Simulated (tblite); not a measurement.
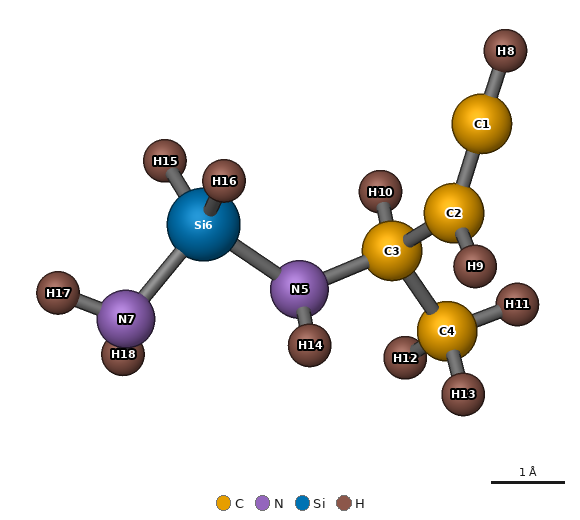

Starting structure of C$_{4}$H$_{11}$N$_{2}$Si (multiplicity 2). The picture is a ball-and-stick view, seen at a tilt.

Computed with GFN2-xTB geometry optimisation, gas phase (tblite).

```xyz
18

C    -2.3733   -1.5367   -0.2988
C    -1.6245   -0.7784    0.4358
C    -0.8422    0.4149   -0.0384
C    -1.2845    1.6668    0.7367
N     0.5886    0.2484    0.1193
Si    1.5878   -0.7481   -0.7973
N     3.0525   -0.2906   -0.0882
H    -2.9984   -2.1450   -0.9020
H    -1.5164   -1.0438    1.4980
H    -1.0922    0.6075   -1.0934
H    -2.3616    1.8381    0.6276
H    -0.7630    2.5490    0.3874
H    -1.0816    1.5579    1.8273
H     0.8259    0.1093    1.0880
H     1.6081   -0.3244   -2.2044
H     1.3354   -2.1692   -0.5107
H     3.8170   -0.6612   -0.6375
H     3.1138    0.7121   -0.1610
```

Question: Predict the outcome.

Answer: Over 96 geometry steps the energy falls by 57.6 kJ/mol. The largest move after the best rigid fit is that of H8, 0.60 Å. By element the largest moves are H 0.60 Å, C 0.28 Å, N 0.17 Å, Si 0.11 Å. Some distances before and after: C2–C3 1.504 → 1.549 Å, N5–Si6 1.683 → 1.723 Å, Si6–N7 1.690 → 1.725 Å, C4–H13 1.115 → 1.089 Å. Among the angles between lasting bonds that change: C2–C1–H8 179.1° → 135.3°, Si6–N7–H18 107.0° → 118.1°, N7–Si6–H15 108.2° → 117.6°.

Step by step:

| step | E − E(0), kJ/mol |
| --- | --- |
| 0 | 0.00 |
| 1 | -11.29 |
| 2 | -14.47 |
| 3 | -18.19 |
| 4 | -23.03 |
| 5 | -27.06 |
| 6 | -29.58 |
| 7 | -31.72 |
| 8 | -33.62 |
| 9 | -35.23 |
| 10 | -36.69 |
| 15 | -46.00 |
| 19 | -50.46 |
| 24 | -54.65 |
| 28 | -55.82 |
| 33 | -56.53 |
| 37 | -56.76 |
| 42 | -56.92 |
| 46 | -57.08 |
| 51 | -57.19 |
| 55 | -57.24 |
| 60 | -57.29 |
| 64 | -57.31 |
| 69 | -57.35 |
| 73 | -57.39 |
| 78 | -57.46 |
| 82 | -57.52 |
| 87 | -57.56 |
| 91 | -57.58 |
| 96 | -57.61 |

Final geometry:

```xyz
18

C    -2.2858   -1.6803   -0.0806
C    -1.5903   -0.8335    0.5941
C    -0.8727    0.4083    0.0084
C    -1.4149    1.6563    0.6996
N     0.5405    0.2980    0.1719
Si    1.5336   -0.6669   -0.8540
N     3.1020   -0.4280   -0.1771
H    -2.5655   -1.7874   -1.1054
H    -1.4295   -0.9346    1.6599
H    -1.0819    0.4489   -1.0638
H    -2.4880    1.7372    0.5449
H    -0.9310    2.5432    0.2951
H    -1.2191    1.6105    1.7698
H     0.8122    0.3558    1.1437
H     1.2911   -0.1480   -2.2083
H     1.3194   -2.1159   -0.8132
H     3.8528   -0.9752   -0.5626
H     3.4184    0.5180   -0.0341
```

After the run, drawn alike:

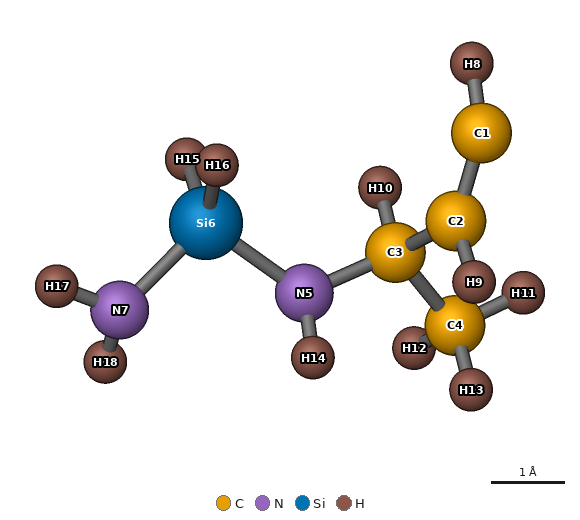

Timing: the GFN2-xTB geometry optimisation behind this (18 atoms in its input) took 0.53 s (wall time) on one thread of Arm Neoverse V2, with a peak memory of 0.18 GiB. The host was shared with other jobs.
